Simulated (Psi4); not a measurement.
# UPBE0/6-31G(d) (spherical functions, sweep point 8) run of BHBr (SMILES [BH]Br)

What is the vertical electron affinity of BHBr at UPBE0/6-31G* (spherical functions, sweep point 8)? 

The calculation is run with Psi4 1.11.

4 further runs of the same task are left out: 4 set aside as unsound or not needed.

### 1 Starting point

BHBr has 3 atoms, charge 0, and is taken as a doublet. SMILES: `[BH]Br`. The coordinates come from a PBE0-D4/def2-TZVP relaxation.

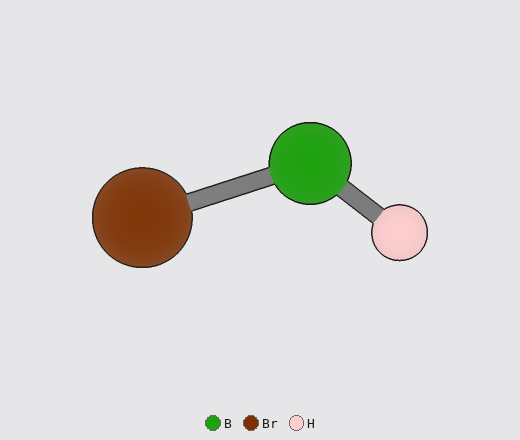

Viewed from a chosen angle; boron green, bromine brown, hydrogen pink.

### 2 A single-point energy at UPBE0/6-31G(d) (spherical functions, sweep point 8)

bbrh.in reads:

```
memory 1600 mb

molecule {
  0 2
  B     -0.094500    -0.523000    -0.115700
  Br     1.181000     0.563200     0.709800
  H     -1.097400    -0.105000    -0.607300
  symmetry c1
}

set basis 6-31G*
set reference uks
set puream true
set scf_type pk
set dft_radial_points 250
set dft_spherical_points 1202
set maxiter 150

E, wfn = energy("pbe0", return_wfn=True)
print_variables()
```

The run is started by

```console
$ psi4 bbrh.in bbrh.out -n 1
```

bbrh.out:

```text
Psi4 1.11 release

   => Loading Basis Set <=

    Name: 6-31G*
    Role: ORBITAL
    Keyword: BASIS

         ---------------------------------------------------------
                                   SCF
                              UKS Reference
                        1 Threads,   1525 MiB Core
         ---------------------------------------------------------

  ==> Geometry <==

    Molecular point group: c1
    Full point group: Cs

    Geometry (in Angstrom), charge = 0, multiplicity = 2:

       Center              X                  Y                   Z               Mass
    ------------   -----------------  -----------------  -----------------  -----------------
         B           -1.302180123604    -0.952886260742     0.000000000000    11.009305360000
         BR           0.212538433021     0.139729240803    -0.000000000000    78.918337600000
         H           -2.418159023378    -0.532417397139    -0.000000000000     1.007825032230

  Running in c1 symmetry.

  Rotational constants: A =     19.86685  B =      0.43113  C =      0.42198 [cm^-1]
  Rotational constants: A = 595593.16771  B =  12925.05645  C =  12650.52551 [MHz]
  Nuclear repulsion =   58.623728353523035

  Charge       = 0
  Multiplicity = 2
  Electrons    = 41
  Nalpha       = 21
  Nbeta        = 20

  ==> Algorithm <==

  SCF Algorithm Type is PK.
  DIIS enabled.
  MOM disabled.
  Fractional occupation disabled.
  Guess Type is SAD.
  Energy threshold   = 1.00e-06
  Density threshold  = 1.00e-06
  Integral threshold = 1.00e-12

  ==> Primary Basis <==

  Basis Set: 6-31G*
    Blend: 6-31G*
    Number of shells: 20
    Number of basis functions: 48
    Number of Cartesian functions: 52
    Spherical Harmonics?: true
    Max angular momentum: 2

  ==> DFT Potential <==

   => LibXC <=

    Version 7.1.2

   => Composite Functional: PBE0 <=

    PBE0 Hyb-GGA Exchange-Correlation Functional

    Deriv               =              1
    GGA                 =           TRUE
    Meta                =          FALSE

    Exchange Hybrid     =           TRUE
    MP2 Hybrid          =          FALSE

   => Exchange Functionals <=

    0.7500   Perdew, Burke & Ernzerhof

   => Exact (HF) Exchange <=

    0.2500               HF

   => Correlation Functionals <=

    1.0000   Perdew, Burke & Ernzerhof

   => LibXC Density Thresholds  <==

    XC_HYB_GGA_XC_PBEH:  1.00E-15

   => Molecular Quadrature <=

    Radial Scheme          =       TREUTLER
    Pruning Scheme         =           NONE
    Nuclear Scheme         =       TREUTLER

    Blocking Scheme        =         OCTREE
    BS radius alpha        =              1
    Pruning alpha          =              1
    Radial Points          =            250
    Spherical Points       =           1202
    Total Points           =         832582
    Total Blocks           =           5662
    Max Points             =            256
    Max Functions          =             48
    Weights Tolerance      =       1.00E-15

  ==> Integral Setup <==

  Using in-core PK algorithm.
   Calculation information:
      Number of atoms:                   3
      Number of AO shells:              20
      Number of primitives:             62
      Number of atomic orbitals:        52
      Number of basis functions:        48

      Integral cutoff                 1.00e-12
      Number of threads:                 1

  Performing in-core PK
  Using 1384152 doubles for integral storage.
  We computed 21729 shell quartets total.
  Whereas there are 22155 unique shell quartets.

  ==> DiskJK: Disk-Based J/K Matrices <==

    J tasked:                  Yes
    K tasked:                  Yes
    wK tasked:                  No
    Memory [MiB]:              294
    Schwarz Cutoff:          1E-12

  Cached 100.0% of DFT collocation blocks in 0.830 [GiB].

  Minimum eigenvalue in the overlap matrix is 1.4934293467E-02.
  Reciprocal condition number of the overlap matrix is 4.1693289266E-03.
    Using symmetric orthogonalization.

  ==> Pre-Iterations <==

  SCF Guess: Superposition of Atomic Densities via on-the-fly atomic UHF (no occupation information).

   -------------------------
    Irrep   Nso     Nmo
   -------------------------
     A         48      48
   -------------------------
    Total      48      48
   -------------------------

  ==> Iterations <==

                        Total Energy        Delta E     RMS |[F,P]|

   @UKS iter SAD: -2597.18442851222972   -2.59718e+03   0.00000e+00
   @UKS iter   1: -2598.63647841641705   -1.45205e+00   2.92249e-02 ADIIS/DIIS
   @UKS iter   2: -2598.67795018942797   -4.14718e-02   2.52011e-02 ADIIS/DIIS
   @UKS iter   3: -2598.88959933516526   -2.11649e-01   2.31660e-03 ADIIS/DIIS
   @UKS iter   4: -2598.89818537383462   -8.58604e-03   5.74998e-04 ADIIS/DIIS
   @UKS iter   5: -2598.89871170876677   -5.26335e-04   1.04638e-04 ADIIS/DIIS
   @UKS iter   6: -2598.89872931767331   -1.76089e-05   1.76217e-05 DIIS
   @UKS iter   7: -2598.89873044906744   -1.13139e-06   3.59167e-06 DIIS
   @UKS iter   8: -2598.89873051785753   -6.87901e-08   1.15494e-06 DIIS
   @UKS iter   9: -2598.89873052389748   -6.03995e-09   4.13615e-07 DIIS
  Energy and wave function converged.

  ==> Post-Iterations <==

   Electrons on quadrature grid:
      Nalpha   =   20.9999999893 ; deviation = -1.074e-08
      Nbeta    =   19.9999999892 ; deviation = -1.078e-08
      Ntotal   =   40.9999999785 ; deviation = -2.152e-08

   @Spin Contamination Metric:   2.489267982E-03
   @S^2 Expected:                7.500000000E-01
   @S^2 Observed:                7.524892680E-01
   @S   Expected:                5.000000000E-01
   @S   Observed:                5.000000000E-01

    Orbital Energies [Eh]
    ---------------------

    Alpha Occupied:

       1A   -483.239960     2A    -62.687738     3A    -56.463252
       4A    -56.461848     5A    -56.461171     6A     -8.811719
       7A     -6.863490     8A     -6.619074     9A     -6.613479
      10A     -6.610902    11A     -2.685387    12A     -2.683910
      13A     -2.681826    14A     -2.677317    15A     -2.677124
      16A     -0.830317    17A     -0.521595    18A     -0.412319
      19A     -0.349744    20A     -0.348217    21A     -0.222183

    Alpha Virtual:

      22A     -0.074958    23A      0.069330    24A      0.172924
      25A      0.244411    26A      0.318646    27A      0.329594
      28A      0.333953    29A      0.388229    30A      0.427198
      31A      0.453286    32A      0.580991    33A      0.581217
      34A      0.582450    35A      0.616315    36A      0.694439
      37A      0.904616    38A      0.922382    39A      1.224520
      40A      1.298404    41A      1.385580    42A      1.697604
      43A      1.722457    44A      4.740188    45A      4.740960
      46A      4.804123    47A      4.824188    48A      4.980443

    Beta Occupied:

       1A   -483.239733     2A    -62.687565     3A    -56.462945
       4A    -56.461858     5A    -56.460694     6A     -8.811307
       7A     -6.850343     8A     -6.618557     9A     -6.613513
      10A     -6.609971    11A     -2.685060    12A     -2.683730
      13A     -2.681021    14A     -2.676917    15A     -2.676629
      16A     -0.825626    17A     -0.500432    18A     -0.400352
      19A     -0.348100    20A     -0.330687

    Beta Virtual:

      21A     -0.049049    22A     -0.047156    23A      0.081432
      24A      0.195042    25A      0.246626    26A      0.327473
      27A      0.330216    28A      0.340323    29A      0.400108
      30A      0.470063    31A      0.488080    32A      0.584219
      33A      0.585066    34A      0.587127    35A      0.639491
      36A      0.710804    37A      0.919863    38A      0.939921
      39A      1.285397    40A      1.367403    41A      1.415078
      42A      1.727268    43A      1.762674    44A      4.741164
      45A      4.741875    46A      4.804679    47A      4.826362
      48A      4.981610

    Final Occupation by Irrep:
              A
    DOCC [    20 ]
    SOCC [     1 ]
    NA   [    21 ]
    NB   [    20 ]

  @UKS Final Energy: -2598.89873052389748

   => Energetics <=

    Nuclear Repulsion Energy =             58.6237283535230347
    One-Electron Energy =               -3731.2252432467780636
    Two-Electron Energy =                1145.6343071412231893
    DFT Exchange-Correlation Energy =     -71.9315227718653176
    Empirical Dispersion Energy =           0.0000000000000000
    VV10 Nonlocal Energy =                  0.0000000000000000
    Total Energy =                      -2598.8987305238970293

  UHF NO Occupations:
  HONO-2 :   19  A 1.9995971
  HONO-1 :   20  A 1.9993944
  HONO-0 :   21  A 1.0000000
  LUNO+0 :   22  A 0.0006056
  LUNO+1 :   23  A 0.0004029
  LUNO+2 :   24  A 0.0001714
  LUNO+3 :   25  A 0.0000553

Computation Completed

Properties will be evaluated at   0.000000,   0.000000,   0.000000 [a0]

Properties computed using the SCF density matrix

 Multipole Moments:

 ------------------------------------------------------------------------------------
     Multipole            Electronic (a.u.)      Nuclear  (a.u.)        Total (a.u.)
 ------------------------------------------------------------------------------------

 L = 1.  Multiply by 2.5417464519 to convert [e a0] to [Debye]
 Dipole X            :          2.6677244           -2.8160972           -0.1483729
 Dipole Y            :          0.8691528           -0.7678435            0.1013093
 Dipole Z            :          0.0000000           -0.0000000            0.0000000
 Magnitude           :                                                    0.1796610

 ------------------------------------------------------------------------------------

	total time  =         18 seconds =       0.30 minutes

  Variable Map:
  ----------------------------------------------------------------------------
  "CURRENT ENERGY"              =>   -2598.898730523897
  "CURRENT REFERENCE ENERGY"    =>   -2598.898730523897
  "DD SOLVATION ENERGY"         =>       0.000000000000
  "DFT FUNCTIONAL TOTAL ENERGY" =>   -2598.898730523897
  "DFT TOTAL ENERGY"            =>   -2598.898730523897
  "DFT VV10 ENERGY"             =>       0.000000000000
  "DFT XC ENERGY"               =>     -71.931522771865
  "GRID ELECTRONS ALPHA"        =>      20.999999989261
  "GRID ELECTRONS BETA"         =>      19.999999989220
  "GRID ELECTRONS TOTAL"        =>      40.999999978481
  "NUCLEAR REPULSION ENERGY"    =>      58.623728353523
  "ONE-ELECTRON ENERGY"         =>   -3731.225243246778
  "PCM POLARIZATION ENERGY"     =>       0.000000000000
  "PE ENERGY"                   =>       0.000000000000
  "SCF ITERATION ENERGY"        =>   -2598.898730523897
  "SCF ITERATIONS"              =>       9.000000000000
  "SCF TOTAL ENERGY"            =>   -2598.898730523897
  "TWO-ELECTRON ENERGY"         =>    1145.634307141223
  "XC GRID RADIAL POINTS"       =>     250.000000000000
  "XC GRID SPHERICAL POINTS"    =>    1202.000000000000
  "XC GRID TOTAL POINTS"        =>  832582.000000000000

  Array Variable Map:
  ----------------------------------------------------------------------------
  "CURRENT DIPOLE"              =>      -0.148372869315 ... 0.000000006266 1 by 3
  "SCF DIPOLE"                  =>      -0.148372869315 ... 0.000000006266 1 by 3
  "SCF TOTAL ENERGIES"          =>   -2597.184428512230 ... -2598.898730523897 1 by 10

    Psi4 run time: 0:00:18.28
```

Run time: 20 s. Hardware: 1 thread of Intel Xeon Platinum 8488C (Sapphire Rapids), shared host; peak memory 1.2 GiB.

### 3 The singlet anion

input.inp reads:

```
memory 1600 mb

molecule {
  -1 1
  B     -0.094500    -0.523000    -0.115700
  Br     1.181000     0.563200     0.709800
  H     -1.097400    -0.105000    -0.607300
  symmetry c1
}

set globals {
  basis 6-31G*
  puream true
  scf_type pk
  dft_radial_points 250
  dft_spherical_points 1202
}

e_tot, wfn = energy('pbe0', return_wfn=True)
```

The run is started by

```console
$ psi4 -i input.inp -o input.out -n 1
```

input.out:

```text
Psi4 1.11 release

   => Loading Basis Set <=

    Name: 6-31G*
    Role: ORBITAL
    Keyword: BASIS

         ---------------------------------------------------------
                                   SCF
                              RKS Reference
                        1 Threads,   1525 MiB Core
         ---------------------------------------------------------

  ==> Geometry <==

    Molecular point group: c1
    Full point group: Cs

    Geometry (in Angstrom), charge = -1, multiplicity = 1:

       Center              X                  Y                   Z               Mass
    ------------   -----------------  -----------------  -----------------  -----------------
         B           -1.302180123604    -0.952886260742     0.000000000000    11.009305360000
         BR           0.212538433021     0.139729240803    -0.000000000000    78.918337600000
         H           -2.418159023378    -0.532417397139    -0.000000000000     1.007825032230

  Running in c1 symmetry.

  Rotational constants: A =     19.86685  B =      0.43113  C =      0.42198 [cm^-1]
  Rotational constants: A = 595593.16771  B =  12925.05645  C =  12650.52551 [MHz]
  Nuclear repulsion =   58.623728353523035

  Charge       = -1
  Multiplicity = 1
  Electrons    = 42
  Nalpha       = 21
  Nbeta        = 21

  ==> Algorithm <==

  SCF Algorithm Type is PK.
  DIIS enabled.
  MOM disabled.
  Fractional occupation disabled.
  Guess Type is SAD.
  Energy threshold   = 1.00e-06
  Density threshold  = 1.00e-06
  Integral threshold = 1.00e-12

  ==> Primary Basis <==

  Basis Set: 6-31G*
    Blend: 6-31G*
    Number of shells: 20
    Number of basis functions: 48
    Number of Cartesian functions: 52
    Spherical Harmonics?: true
    Max angular momentum: 2

  ==> DFT Potential <==

   => LibXC <=

    Version 7.1.2

   => Composite Functional: PBE0 <=

    PBE0 Hyb-GGA Exchange-Correlation Functional

    Deriv               =              1
    GGA                 =           TRUE
    Meta                =          FALSE

    Exchange Hybrid     =           TRUE
    MP2 Hybrid          =          FALSE

   => Exchange Functionals <=

    0.7500   Perdew, Burke & Ernzerhof

   => Exact (HF) Exchange <=

    0.2500               HF

   => Correlation Functionals <=

    1.0000   Perdew, Burke & Ernzerhof

   => LibXC Density Thresholds  <==

    XC_HYB_GGA_XC_PBEH:  1.00E-15

   => Molecular Quadrature <=

    Radial Scheme          =       TREUTLER
    Pruning Scheme         =           NONE
    Nuclear Scheme         =       TREUTLER

    Blocking Scheme        =         OCTREE
    BS radius alpha        =              1
    Pruning alpha          =              1
    Radial Points          =            250
    Spherical Points       =           1202
    Total Points           =         832582
    Total Blocks           =           5662
    Max Points             =            256
    Max Functions          =             48
    Weights Tolerance      =       1.00E-15

  ==> Integral Setup <==

  Using in-core PK algorithm.
   Calculation information:
      Number of atoms:                   3
      Number of AO shells:              20
      Number of primitives:             62
      Number of atomic orbitals:        52
      Number of basis functions:        48

      Integral cutoff                 1.00e-12
      Number of threads:                 1

  Performing in-core PK
  Using 1384152 doubles for integral storage.
  We computed 21729 shell quartets total.
  Whereas there are 22155 unique shell quartets.

  ==> DiskJK: Disk-Based J/K Matrices <==

    J tasked:                  Yes
    K tasked:                  Yes
    wK tasked:                  No
    Memory [MiB]:              294
    Schwarz Cutoff:          1E-12

  Cached 100.0% of DFT collocation blocks in 0.830 [GiB].

  Minimum eigenvalue in the overlap matrix is 1.4934293467E-02.
  Reciprocal condition number of the overlap matrix is 4.1693289266E-03.
    Using symmetric orthogonalization.

  ==> Pre-Iterations <==

  SCF Guess: Superposition of Atomic Densities via on-the-fly atomic UHF (no occupation information).

   -------------------------
    Irrep   Nso     Nmo
   -------------------------
     A         48      48
   -------------------------
    Total      48      48
   -------------------------

  ==> Iterations <==

                        Total Energy        Delta E     RMS |[F,P]|

   @RKS iter SAD: -2597.18442851222972   -2.59718e+03   0.00000e+00
   @RKS iter   1: -2598.52062524001394   -1.33620e+00   2.99999e-02 ADIIS/DIIS
   @RKS iter   2: -2598.61816352486358   -9.75383e-02   2.58252e-02 ADIIS/DIIS
   @RKS iter   3: -2598.86546821481943   -2.47305e-01   1.42019e-03 ADIIS/DIIS
   @RKS iter   4: -2598.86767258475265   -2.20437e-03   4.22027e-04 ADIIS/DIIS
   @RKS iter   5: -2598.86791959212542   -2.47007e-04   1.27161e-04 ADIIS/DIIS
   @RKS iter   6: -2598.86794369987228   -2.41077e-05   9.57084e-06 DIIS
   @RKS iter   7: -2598.86794386275051   -1.62878e-07   2.24943e-06 DIIS
   @RKS iter   8: -2598.86794387376904   -1.10185e-08   6.10958e-07 DIIS
  Energy and wave function converged.

  ==> Post-Iterations <==

   Electrons on quadrature grid:
      Ntotal   =   41.9999999785 ; deviation = -2.151e-08

    Orbital Energies [Eh]
    ---------------------

    Doubly Occupied:

       1A   -482.996128     2A    -62.443862     3A    -56.218920
       4A    -56.218336     5A    -56.217312     6A     -8.567800
       7A     -6.524869     8A     -6.373962     9A     -6.370629
      10A     -6.367172    11A     -2.440737    12A     -2.439821
      13A     -2.437146    14A     -2.434410    15A     -2.434032
      16A     -0.583883    17A     -0.250112    18A     -0.146687
      19A     -0.116801    20A     -0.100340    21A      0.121334

    Virtual:

      22A      0.209215    23A      0.307324    24A      0.422422
      25A      0.460518    26A      0.531392    27A      0.535624
      28A      0.553181    29A      0.647788    30A      0.726963
      31A      0.729969    32A      0.816221    33A      0.817001
      34A      0.829233    35A      0.877047    36A      0.945098
      37A      1.168507    38A      1.196630    39A      1.562209
      40A      1.638197    41A      1.697385    42A      2.010450
      43A      2.037634    44A      4.981226    45A      4.981892
      46A      5.047114    47A      5.069118    48A      5.223606

    Final Occupation by Irrep:
              A
    DOCC [    21 ]
    NA   [    21 ]
    NB   [    21 ]

  @RKS Final Energy: -2598.86794387376904

   => Energetics <=

    Nuclear Repulsion Energy =             58.6237283535230347
    One-Electron Energy =               -3741.4408733840919012
    Two-Electron Energy =                1156.0917599349099874
    DFT Exchange-Correlation Energy =     -72.1425587781103843
    Empirical Dispersion Energy =           0.0000000000000000
    VV10 Nonlocal Energy =                  0.0000000000000000
    Total Energy =                      -2598.8679438737694909

Computation Completed

Properties will be evaluated at   0.000000,   0.000000,   0.000000 [a0]

Properties computed using the SCF density matrix

 Multipole Moments:

 ------------------------------------------------------------------------------------
     Multipole            Electronic (a.u.)      Nuclear  (a.u.)        Total (a.u.)
 ------------------------------------------------------------------------------------

 L = 1.  Multiply by 2.5417464519 to convert [e a0] to [Debye]
 Dipole X            :          4.2868176           -2.8160972            1.4707203
 Dipole Y            :          2.5897642           -0.7678435            1.8219207
 Dipole Z            :          0.0000000           -0.0000000            0.0000000
 Magnitude           :                                                    2.3414554

 ------------------------------------------------------------------------------------

	total time  =         11 seconds =       0.18 minutes

    Psi4 run time: 0:00:11.41
```

It took 13 s on 1 thread of Intel Xeon Platinum 8488C (Sapphire Rapids), shared host; peak memory 1.2 GiB.

### 4 Results

Level: UPBE0/6-31G* (spherical functions, sweep point 8).

| quantity | value |
| --- | --- |
| doublet BHBr: total energy | -2598.89873 Eh |
| doublet BHBr: dipole moment | 0.46 D |
| doublet BHBr: HOMO energy (highest over α and β) | -6.05 eV |
| doublet BHBr: LUMO energy (lowest over α and β) | -2.04 eV |
| doublet BHBr: ⟨S²⟩ | 0.752 |
| singlet anion: total energy | -2598.86794 Eh |
| singlet anion: HOMO energy | 3.30 eV |
| singlet anion: LUMO energy | 5.69 eV |
| singlet anion: HOMO–LUMO gap (to an unbound level, set by the basis) | 2.39 eV |
| vertical electron affinity (to the singlet anion) | -0.838 eV |

In words: The anion lies 0.84 eV (19.3 kcal/mol) above the neutral: the electron isn't bound at this level, and such a value depends on the basis. Without diffuse functions anions come out too high. The HOMO (singlet anion) lies at positive energy, 3.30 eV; only total energies tell whether the electron is bound.
